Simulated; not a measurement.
# Molecular dynamics of GaH$_{4}$F (part 1 of 5)

GaH$_{4}$F, computed with RKS B3LYP/def2-SVP.

It belongs to a series of runs on one base structure; here: dynamics from the highest image of the converged band. Figures and captions count atoms from 1; the log counts them from 0 in places.

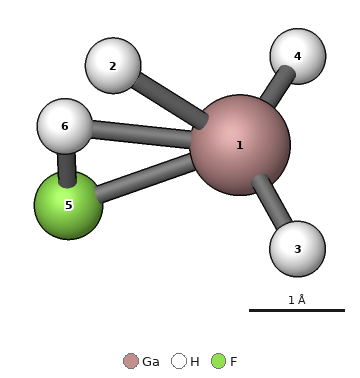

Figure 1. The structure as given in the input (ball-and-stick view, seen at a tilt; atoms are numbered from 1 in the order of the input). Sticks mark near contacts.

Input file
```yaml
crystal:
  periodic: [false, false, false]
  atoms:
    - { symbol: Ga, position_ang: [0.010456, -0.149945, -0.074419] }
    - { symbol: H, position_ang: [0.019928, -0.014438, 1.705581] }
    - { symbol: H, position_ang: [1.428533, 0.161003, -0.63595] }
    - { symbol: H, position_ang: [-1.427743, 0.096441, -0.616576] }
    - { symbol: F, position_ang: [0.056009, -1.960204, 0.814782] }
    - { symbol: H, position_ang: [0.041216, -1.044756, 1.558881] }
basis:
  gaussian: { orbitals: def2-SVP }
hamiltonian:
  xc: b3lyp
md:
  timestep: 0.5
  n_steps: 200
  ensemble: nve
  temperature: 100.0
  initial_velocities: maxwell_boltzmann
  seed: 5318
```

Machine: 1 thread of Arm Neoverse V2, 24 GiB of memory available, shared host.

Launched with:
```bash
dft run input.yaml --threads 1 --pin off --max-ram 2048MiB --backend cpu --events-out ev --progress --plain --runs-dir out
```

The program's output
```
Engine: dft, aarch64-unknown-linux-gnu
Functional definition: B3LYP
  parameter a0 = 0.2
  parameter ax = 0.72
  parameter ac = 0.81
  exchange = (1 - a0 - ax)*slater_x + ax*b88_x + a0*exact_x
  correlation = (1 - ac)*vwn_rpa_c + ac*lyp_c
707 factors; integrals over basis functions are off by at most 2.8e-4 eV
mean field evaluation 1: about -55149.6909 eV, gradient 3.7e1 eV
mean field evaluation 2: about -55145.1892 eV, gradient 6.7e1 eV
mean field evaluation 4: about -55151.6416 eV, gradient 2.4e0 eV
mean field evaluation 8: about -55151.6466 eV, gradient 2.3e-2 eV
mean field -55151.64658450 eV, -2026.7856288516 hartree, gradient 2.0e-5 eV, S^2 0.000000; 0 other end points of the search recorded, 0 dependent functions left out
the calculation of the forces begins
reference -55151.64680593 eV, -2026.7856369891 hartree; 22, 22 occupied and 44, 44 virtual orbitals, 707 factors
md step     0: t =     0.00 fs  T =   100.0 K  F+E_penalty+E_count = -55151.64658450 eV  E_kin = 0.051704 eV  conserved = -55151.59488050 eV  (23 SCF iters)
these checks for a lower state are left out or cut short: starts, cluster_reference, orbital_swaps, neighbouring_geometries, increment
707 factors; integrals over basis functions are off by at most 2.9e-4 eV
mean field evaluation 16: about -55151.6462 eV, gradient 5.2e-4 eV
mean field -55151.64584879 eV, -2026.7856018150 hartree, gradient 5.6e-5 eV, S^2 0.000000; 0 other end points of the search recorded, 0 dependent functions left out
the calculation of the forces begins
reference -55151.64607023 eV, -2026.7856099527 hartree; 22, 22 occupied and 44, 44 virtual orbitals, 707 factors
md step     1: t =     0.50 fs  T =    98.6 K  F+E_penalty+E_count = -55151.64584879 eV  E_kin = 0.050971 eV  conserved = -55151.59487740 eV  (25 SCF iters)
[... from here on the SCF iterations and repeated set-up lines of each step are left out, up to the last step ...]
md step     2: t =     1.00 fs  T =    94.4 K  F+E_penalty+E_count = -55151.64366829 eV  E_kin = 0.048803 eV  conserved = -55151.59486537 eV  (25 SCF iters)
md step     3: t =     1.50 fs  T =    87.8 K  F+E_penalty+E_count = -55151.64024261 eV  E_kin = 0.045397 eV  conserved = -55151.59484553 eV  (23 SCF iters)
md step     4: t =     2.00 fs  T =    79.4 K  F+E_penalty+E_count = -55151.63589487 eV  E_kin = 0.041075 eV  conserved = -55151.59481993 eV  (23 SCF iters)
md step     5: t =     2.50 fs  T =    70.1 K  F+E_penalty+E_count = -55151.63103691 eV  E_kin = 0.036245 eV  conserved = -55151.59479162 eV  (22 SCF iters)
md step     6: t =     3.00 fs  T =    60.7 K  F+E_penalty+E_count = -55151.62612289 eV  E_kin = 0.031359 eV  conserved = -55151.59476377 eV  (22 SCF iters)
md step     7: t =     3.50 fs  T =    51.9 K  F+E_penalty+E_count = -55151.62159768 eV  E_kin = 0.026858 eV  conserved = -55151.59473955 eV  (22 SCF iters)
md step     8: t =     4.00 fs  T =    44.7 K  F+E_penalty+E_count = -55151.61784584 eV  E_kin = 0.023124 eV  conserved = -55151.59472204 eV  (22 SCF iters)
md step     9: t =     4.50 fs  T =    39.5 K  F+E_penalty+E_count = -55151.61514628 eV  E_kin = 0.020433 eV  conserved = -55151.59471312 eV  (21 SCF iters)
md step    10: t =     5.00 fs  T =    36.6 K  F+E_penalty+E_count = -55151.61364122 eV  E_kin = 0.018928 eV  conserved = -55151.59471367 eV  (21 SCF iters)
md step    11: t =     5.50 fs  T =    36.0 K  F+E_penalty+E_count = -55151.61332230 eV  E_kin = 0.018599 eV  conserved = -55151.59472334 eV  (18 SCF iters)
md step    12: t =     6.00 fs  T =    37.3 K  F+E_penalty+E_count = -55151.61403647 eV  E_kin = 0.019296 eV  conserved = -55151.59474053 eV  (22 SCF iters)
md step    13: t =     6.50 fs  T =    40.1 K  F+E_penalty+E_count = -55151.61551103 eV  E_kin = 0.020748 eV  conserved = -55151.59476271 eV  (21 SCF iters)
md step    14: t =     7.00 fs  T =    43.7 K  F+E_penalty+E_count = -55151.61739385 eV  E_kin = 0.022607 eV  conserved = -55151.59478662 eV  (22 SCF iters)
md step    15: t =     7.50 fs  T =    47.4 K  F+E_penalty+E_count = -55151.61930348 eV  E_kin = 0.024495 eV  conserved = -55151.59480895 eV  (22 SCF iters)
md step    16: t =     8.00 fs  T =    50.4 K  F+E_penalty+E_count = -55151.62088148 eV  E_kin = 0.026055 eV  conserved = -55151.59482692 eV  (23 SCF iters)
md step    17: t =     8.50 fs  T =    52.2 K  F+E_penalty+E_count = -55151.62183926 eV  E_kin = 0.027001 eV  conserved = -55151.59483799 eV  (22 SCF iters)
md step    18: t =     9.00 fs  T =    52.5 K  F+E_penalty+E_count = -55151.62199556 eV  E_kin = 0.027154 eV  conserved = -55151.59484116 eV  (22 SCF iters)
md step    19: t =     9.50 fs  T =    51.2 K  F+E_penalty+E_count = -55151.62129648 eV  E_kin = 0.026460 eV  conserved = -55151.59483604 eV  (22 SCF iters)
md step    20: t =    10.00 fs  T =    48.3 K  F+E_penalty+E_count = -55151.61981950 eV  E_kin = 0.024996 eV  conserved = -55151.59482348 eV  (24 SCF iters)
md step    21: t =    10.50 fs  T =    44.4 K  F+E_penalty+E_count = -55151.61775928 eV  E_kin = 0.022954 eV  conserved = -55151.59480555 eV  (22 SCF iters)
md step    22: t =    11.00 fs  T =    39.9 K  F+E_penalty+E_count = -55151.61539741 eV  E_kin = 0.020613 eV  conserved = -55151.59478456 eV  (22 SCF iters)
md step    23: t =    11.50 fs  T =    35.4 K  F+E_penalty+E_count = -55151.61306254 eV  E_kin = 0.018299 eV  conserved = -55151.59476328 eV  (23 SCF iters)
md step    24: t =    12.00 fs  T =    31.6 K  F+E_penalty+E_count = -55151.61108535 eV  E_kin = 0.016340 eV  conserved = -55151.59474499 eV  (22 SCF iters)
md step    25: t =    12.50 fs  T =    29.1 K  F+E_penalty+E_count = -55151.60975317 eV  E_kin = 0.015021 eV  conserved = -55151.59473173 eV  (22 SCF iters)
md step    26: t =    13.00 fs  T =    28.1 K  F+E_penalty+E_count = -55151.60927457 eV  E_kin = 0.014550 eV  conserved = -55151.59472503 eV  (21 SCF iters)
md step    27: t =    13.50 fs  T =    29.1 K  F+E_penalty+E_count = -55151.60975500 eV  E_kin = 0.015030 eV  conserved = -55151.59472544 eV  (22 SCF iters)
md step    28: t =    14.00 fs  T =    31.8 K  F+E_penalty+E_count = -55151.61118753 eV  E_kin = 0.016455 eV  conserved = -55151.59473258 eV  (22 SCF iters)
md step    29: t =    14.50 fs  T =    36.2 K  F+E_penalty+E_count = -55151.61345878 eV  E_kin = 0.018714 eV  conserved = -55151.59474525 eV  (22 SCF iters)
md step    30: t =    15.00 fs  T =    41.8 K  F+E_penalty+E_count = -55151.61636773 eV  E_kin = 0.021606 eV  conserved = -55151.59476168 eV  (22 SCF iters)
md step    31: t =    15.50 fs  T =    48.1 K  F+E_penalty+E_count = -55151.61965385 eV  E_kin = 0.024874 eV  conserved = -55151.59477982 eV  (22 SCF iters)
md step    32: t =    16.00 fs  T =    54.6 K  F+E_penalty+E_count = -55151.62302997 eV  E_kin = 0.028232 eV  conserved = -55151.59479752 eV  (22 SCF iters)
md step    33: t =    16.50 fs  T =    60.7 K  F+E_penalty+E_count = -55151.62621580 eV  E_kin = 0.031403 eV  conserved = -55151.59481300 eV  (22 SCF iters)
md step    34: t =    17.00 fs  T =    66.0 K  F+E_penalty+E_count = -55151.62896752 eV  E_kin = 0.034143 eV  conserved = -55151.59482437 eV  (22 SCF iters)
md step    35: t =    17.50 fs  T =    70.2 K  F+E_penalty+E_count = -55151.63110403 eV  E_kin = 0.036272 eV  conserved = -55151.59483156 eV  (26 SCF iters)
md step    36: t =    18.00 fs  T =    72.9 K  F+E_penalty+E_count = -55151.63252118 eV  E_kin = 0.037688 eV  conserved = -55151.59483345 eV  (25 SCF iters)
md step    37: t =    18.50 fs  T =    74.2 K  F+E_penalty+E_count = -55151.63320275 eV  E_kin = 0.038373 eV  conserved = -55151.59482988 eV  (26 SCF iters)
md step    38: t =    19.00 fs  T =    74.3 K  F+E_penalty+E_count = -55151.63322144 eV  E_kin = 0.038400 eV  conserved = -55151.59482138 eV  (25 SCF iters)
md step    39: t =    19.50 fs  T =    73.3 K  F+E_penalty+E_count = -55151.63273207 eV  E_kin = 0.037923 eV  conserved = -55151.59480876 eV  (25 SCF iters)
md step    40: t =    20.00 fs  T =    71.9 K  F+E_penalty+E_count = -55151.63195881 eV  E_kin = 0.037166 eV  conserved = -55151.59479315 eV  (26 SCF iters)
md step    41: t =    20.50 fs  T =    70.4 K  F+E_penalty+E_count = -55151.63117688 eV  E_kin = 0.036401 eV  conserved = -55151.59477587 eV  (25 SCF iters)
md step    42: t =    21.00 fs  T =    69.5 K  F+E_penalty+E_count = -55151.63069058 eV  E_kin = 0.035932 eV  conserved = -55151.59475838 eV  (25 SCF iters)
md step    43: t =    21.50 fs  T =    69.8 K  F+E_penalty+E_count = -55151.63080947 eV  E_kin = 0.036067 eV  conserved = -55151.59474223 eV  (25 SCF iters)
md step    44: t =    22.00 fs  T =    71.7 K  F+E_penalty+E_count = -55151.63182390 eV  E_kin = 0.037095 eV  conserved = -55151.59472852 eV  (26 SCF iters)
md step    45: t =    22.50 fs  T =    75.9 K  F+E_penalty+E_count = -55151.63398305 eV  E_kin = 0.039265 eV  conserved = -55151.59471851 eV  (26 SCF iters)
md step    46: t =    23.00 fs  T =    82.7 K  F+E_penalty+E_count = -55151.63747456 eV  E_kin = 0.042761 eV  conserved = -55151.59471316 eV  (26 SCF iters)
md step    47: t =    23.50 fs  T =    92.2 K  F+E_penalty+E_count = -55151.64240804 eV  E_kin = 0.047695 eV  conserved = -55151.59471316 eV  (25 SCF iters)
md step    48: t =    24.00 fs  T =   104.6 K  F+E_penalty+E_count = -55151.64880278 eV  E_kin = 0.054084 eV  conserved = -55151.59471872 eV  (26 SCF iters)
md step    49: t =    24.50 fs  T =   119.6 K  F+E_penalty+E_count = -55151.65658211 eV  E_kin = 0.061852 eV  conserved = -55151.59472998 eV  (24 SCF iters)
md step    50: t =    25.00 fs  T =   137.0 K  F+E_penalty+E_count = -55151.66557447 eV  E_kin = 0.070829 eV  conserved = -55151.59474567 eV  (24 SCF iters)
md step    51: t =    25.50 fs  T =   156.2 K  F+E_penalty+E_count = -55151.67552873 eV  E_kin = 0.080764 eV  conserved = -55151.59476476 eV  (24 SCF iters)
md step    52: t =    26.00 fs  T =   176.7 K  F+E_penalty+E_count = -55151.68613915 eV  E_kin = 0.091355 eV  conserved = -55151.59478427 eV  (24 SCF iters)
md step    53: t =    26.50 fs  T =   197.8 K  F+E_penalty+E_count = -55151.69708713 eV  E_kin = 0.102286 eV  conserved = -55151.59480138 eV  (24 SCF iters)
md step    54: t =    27.00 fs  T =   219.1 K  F+E_penalty+E_count = -55151.70808819 eV  E_kin = 0.113275 eV  conserved = -55151.59481303 eV  (24 SCF iters)
md step    55: t =    27.50 fs  T =   240.1 K  F+E_penalty+E_count = -55151.71893918 eV  E_kin = 0.124122 eV  conserved = -55151.59481723 eV  (25 SCF iters)
md step    56: t =    28.00 fs  T =   260.6 K  F+E_penalty+E_count = -55151.72955130 eV  E_kin = 0.134738 eV  conserved = -55151.59481344 eV  (25 SCF iters)
md step    57: t =    28.50 fs  T =   280.7 K  F+E_penalty+E_count = -55151.73995950 eV  E_kin = 0.145157 eV  conserved = -55151.59480299 eV  (25 SCF iters)
md step    58: t =    29.00 fs  T =   300.8 K  F+E_penalty+E_count = -55151.75030152 eV  E_kin = 0.155512 eV  conserved = -55151.59478926 eV  (24 SCF iters)
md step    59: t =    29.50 fs  T =   321.0 K  F+E_penalty+E_count = -55151.76076679 eV  E_kin = 0.165990 eV  conserved = -55151.59477714 eV  (24 SCF iters)
md step    60: t =    30.00 fs  T =   341.9 K  F+E_penalty+E_count = -55151.77152266 eV  E_kin = 0.176751 eV  conserved = -55151.59477175 eV  (24 SCF iters)
md step    61: t =    30.50 fs  T =   363.3 K  F+E_penalty+E_count = -55151.78263489 eV  E_kin = 0.187857 eV  conserved = -55151.59477792 eV  (24 SCF iters)
md step    62: t =    31.00 fs  T =   385.3 K  F+E_penalty+E_count = -55151.79400012 eV  E_kin = 0.199203 eV  conserved = -55151.59479749 eV  (24 SCF iters)
md step    63: t =    31.50 fs  T =   407.1 K  F+E_penalty+E_count = -55151.80531940 eV  E_kin = 0.210491 eV  conserved = -55151.59482833 eV  (24 SCF iters)
md step    64: t =    32.00 fs  T =   428.0 K  F+E_penalty+E_count = -55151.81613399 eV  E_kin = 0.221271 eV  conserved = -55151.59486330 eV  (24 SCF iters)
md step    65: t =    32.50 fs  T =   446.9 K  F+E_penalty+E_count = -55151.82593715 eV  E_kin = 0.231046 eV  conserved = -55151.59489128 eV  (24 SCF iters)
md step    66: t =    33.00 fs  T =   463.1 K  F+E_penalty+E_count = -55151.83434707 eV  E_kin = 0.239447 eV  conserved = -55151.59490017 eV  (24 SCF iters)
md step    67: t =    33.50 fs  T =   476.6 K  F+E_penalty+E_count = -55151.84128820 eV  E_kin = 0.246406 eV  conserved = -55151.59488182 eV  (23 SCF iters)
md step    68: t =    34.00 fs  T =   487.9 K  F+E_penalty+E_count = -55151.84709419 eV  E_kin = 0.252254 eV  conserved = -55151.59484028 eV  (23 SCF iters)
md step    69: t =    34.50 fs  T =   498.3 K  F+E_penalty+E_count = -55151.85243628 eV  E_kin = 0.257644 eV  conserved = -55151.59479241 eV  (23 SCF iters)
md step    70: t =    35.00 fs  T =   509.2 K  F+E_penalty+E_count = -55151.85806089 eV  E_kin = 0.263299 eV  conserved = -55151.59476166 eV  (24 SCF iters)
md step    71: t =    35.50 fs  T =   521.6 K  F+E_penalty+E_count = -55151.86443725 eV  E_kin = 0.269672 eV  conserved = -55151.59476481 eV  (24 SCF iters)
md step    72: t =    36.00 fs  T =   535.2 K  F+E_penalty+E_count = -55151.87151279 eV  E_kin = 0.276712 eV  conserved = -55151.59480062 eV  (23 SCF iters)
md step    73: t =    36.50 fs  T =   549.1 K  F+E_penalty+E_count = -55151.87874061 eV  E_kin = 0.283891 eV  conserved = -55151.59484944 eV  (23 SCF iters)
md step    74: t =    37.00 fs  T =   561.8 K  F+E_penalty+E_count = -55151.88538050 eV  E_kin = 0.290495 eV  conserved = -55151.59488543 eV  (23 SCF iters)
md step    75: t =    37.50 fs  T =   572.5 K  F+E_penalty+E_count = -55151.89089789 eV  E_kin = 0.296008 eV  conserved = -55151.59489022 eV  (23 SCF iters)
md step    76: t =    38.00 fs  T =   581.0 K  F+E_penalty+E_count = -55151.89524175 eV  E_kin = 0.300379 eV  conserved = -55151.59486241 eV  (23 SCF iters)
md step    77: t =    38.50 fs  T =   588.1 K  F+E_penalty+E_count = -55151.89886794 eV  E_kin = 0.304052 eV  conserved = -55151.59481583 eV  (23 SCF iters)
md step    78: t =    39.00 fs  T =   595.2 K  F+E_penalty+E_count = -55151.90252484 eV  E_kin = 0.307753 eV  conserved = -55151.59477186 eV  (23 SCF iters)
md step    79: t =    39.50 fs  T =   603.8 K  F+E_penalty+E_count = -55151.90691667 eV  E_kin = 0.312166 eV  conserved = -55151.59475049 eV  (24 SCF iters)
md step    80: t =    40.00 fs  T =   614.3 K  F+E_penalty+E_count = -55151.91238562 eV  E_kin = 0.317622 eV  conserved = -55151.59476325 eV  (24 SCF iters)
md step    81: t =    40.50 fs  T =   626.5 K  F+E_penalty+E_count = -55151.91872937 eV  E_kin = 0.323921 eV  conserved = -55151.59480868 eV  (24 SCF iters)
md step    82: t =    41.00 fs  T =   638.9 K  F+E_penalty+E_count = -55151.92522554 eV  E_kin = 0.330354 eV  conserved = -55151.59487138 eV  (23 SCF iters)
md step    83: t =    41.50 fs  T =   649.8 K  F+E_penalty+E_count = -55151.93087678 eV  E_kin = 0.335951 eV  conserved = -55151.59492568 eV  (23 SCF iters)
md step    84: t =    42.00 fs  T =   657.3 K  F+E_penalty+E_count = -55151.93481321 eV  E_kin = 0.339868 eV  conserved = -55151.59494489 eV  (23 SCF iters)
md step    85: t =    42.50 fs  T =   661.0 K  F+E_penalty+E_count = -55151.93669953 eV  E_kin = 0.341783 eV  conserved = -55151.59491656 eV  (23 SCF iters)
md step    86: t =    43.00 fs  T =   661.6 K  F+E_penalty+E_count = -55151.93692396 eV  E_kin = 0.342072 eV  conserved = -55151.59485194 eV  (23 SCF iters)
md step    87: t =    43.50 fs  T =   660.7 K  F+E_penalty+E_count = -55151.93641061 eV  E_kin = 0.341622 eV  conserved = -55151.59478886 eV  (24 SCF iters)
md step    88: t =    44.00 fs  T =   660.1 K  F+E_penalty+E_count = -55151.93607657 eV  E_kin = 0.341311 eV  conserved = -55151.59476562 eV  (23 SCF iters)
md step    89: t =    44.50 fs  T =   660.4 K  F+E_penalty+E_count = -55151.93625982 eV  E_kin = 0.341463 eV  conserved = -55151.59479685 eV  (22 SCF iters)
md step    90: t =    45.00 fs  T =   660.8 K  F+E_penalty+E_count = -55151.93650320 eV  E_kin = 0.341640 eV  conserved = -55151.59486282 eV  (22 SCF iters)
md step    91: t =    45.50 fs  T =   659.4 K  F+E_penalty+E_count = -55151.93586013 eV  E_kin = 0.340938 eV  conserved = -55151.59492188 eV  (22 SCF iters)
md step    92: t =    46.00 fs  T =   654.8 K  F+E_penalty+E_count = -55151.93351292 eV  E_kin = 0.338573 eV  conserved = -55151.59493953 eV  (22 SCF iters)
md step    93: t =    46.50 fs  T =   646.7 K  F+E_penalty+E_count = -55151.92928701 eV  E_kin = 0.334379 eV  conserved = -55151.59490782 eV  (22 SCF iters)
md step    94: t =    47.00 fs  T =   636.2 K  F+E_penalty+E_count = -55151.92377140 eV  E_kin = 0.328927 eV  conserved = -55151.59484449 eV  (22 SCF iters)
md step    95: t =    47.50 fs  T =   625.2 K  F+E_penalty+E_count = -55151.91803923 eV  E_kin = 0.323259 eV  conserved = -55151.59478011 eV  (22 SCF iters)
md step    96: t =    48.00 fs  T =   615.9 K  F+E_penalty+E_count = -55151.91316318 eV  E_kin = 0.318420 eV  conserved = -55151.59474278 eV  (22 SCF iters)
md step    97: t =    48.50 fs  T =   609.3 K  F+E_penalty+E_count = -55151.90976512 eV  E_kin = 0.315018 eV  conserved = -55151.59474751 eV  (24 SCF iters)
md step    98: t =    49.00 fs  T =   605.3 K  F+E_penalty+E_count = -55151.90777407 eV  E_kin = 0.312983 eV  conserved = -55151.59479099 eV  (24 SCF iters)
md step    99: t =    49.50 fs  T =   602.7 K  F+E_penalty+E_count = -55151.90647491 eV  E_kin = 0.311622 eV  conserved = -55151.59485287 eV  (23 SCF iters)
md step   100: t =    50.00 fs  T =   599.4 K  F+E_penalty+E_count = -55151.90483444 eV  E_kin = 0.309933 eV  conserved = -55151.59490192 eV  (24 SCF iters)
md step   101: t =    50.50 fs  T =   593.9 K  F+E_penalty+E_count = -55151.90199792 eV  E_kin = 0.307089 eV  conserved = -55151.59490885 eV  (23 SCF iters)
md step   102: t =    51.00 fs  T =   585.8 K  F+E_penalty+E_count = -55151.89774911 eV  E_kin = 0.302886 eV  conserved = -55151.59486306 eV  (24 SCF iters)
md step   103: t =    51.50 fs  T =   576.2 K  F+E_penalty+E_count = -55151.89267778 eV  E_kin = 0.297894 eV  conserved = -55151.59478410 eV  (23 SCF iters)
md step   104: t =    52.00 fs  T =   567.0 K  F+E_penalty+E_count = -55151.88789149 eV  E_kin = 0.293176 eV  conserved = -55151.59471502 eV  (23 SCF iters)
md step   105: t =    52.50 fs  T =   560.3 K  F+E_penalty+E_count = -55151.88437729 eV  E_kin = 0.289681 eV  conserved = -55151.59469672 eV  (24 SCF iters)
md step   106: t =    53.00 fs  T =   556.4 K  F+E_penalty+E_count = -55151.88240218 eV  E_kin = 0.287664 eV  conserved = -55151.59473841 eV  (23 SCF iters)
md step   107: t =    53.50 fs  T =   554.2 K  F+E_penalty+E_count = -55151.88137696 eV  E_kin = 0.286566 eV  conserved = -55151.59481105 eV  (24 SCF iters)
md step   108: t =    54.00 fs  T =   552.0 K  F+E_penalty+E_count = -55151.88028248 eV  E_kin = 0.285413 eV  conserved = -55151.59486908 eV  (23 SCF iters)
md step   109: t =    54.50 fs  T =   548.2 K  F+E_penalty+E_count = -55151.87834409 eV  E_kin = 0.283464 eV  conserved = -55151.59488020 eV  (27 SCF iters)
md step   110: t =    55.00 fs  T =   542.8 K  F+E_penalty+E_count = -55151.87550501 eV  E_kin = 0.280662 eV  conserved = -55151.59484288 eV  (27 SCF iters)
md step   111: t =    55.50 fs  T =   537.0 K  F+E_penalty+E_count = -55151.87244503 eV  E_kin = 0.277664 eV  conserved = -55151.59478083 eV  (26 SCF iters)
md step   112: t =    56.00 fs  T =   532.8 K  F+E_penalty+E_count = -55151.87020875 eV  E_kin = 0.275482 eV  conserved = -55151.59472709 eV  (27 SCF iters)
md step   113: t =    56.50 fs  T =   531.8 K  F+E_penalty+E_count = -55151.86968282 eV  E_kin = 0.274974 eV  conserved = -55151.59470851 eV  (27 SCF iters)
md step   114: t =    57.00 fs  T =   534.6 K  F+E_penalty+E_count = -55151.87116881 eV  E_kin = 0.276433 eV  conserved = -55151.59473576 eV  (27 SCF iters)
```
